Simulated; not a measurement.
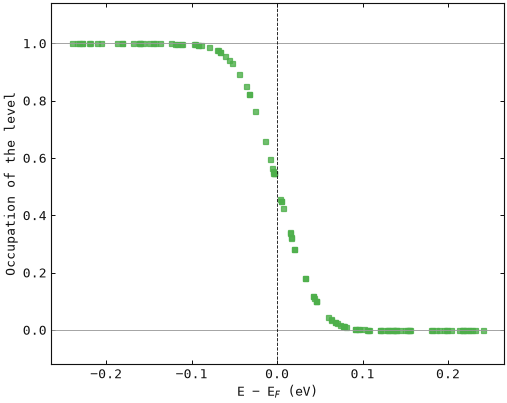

Occupations of the one-electron levels of the k mesh against their energy, from a run on PaH3, space group Fm-3m (No. 225), 4 atoms in the cell, with the program.

**Name the smearing function and its width.**

Gaussian smearing with a width of 0.05 eV. The occupations stay between 0 and 1 and die off fast, as an error function; the slope at the Fermi level is 1/(√π × width).

Timing: the run behind this (4 atoms in its input) took 6.5 s on 4 threads of Arm Neoverse V2, with a peak memory of 0.46 GiB. The host was shared, and the program was a development build.
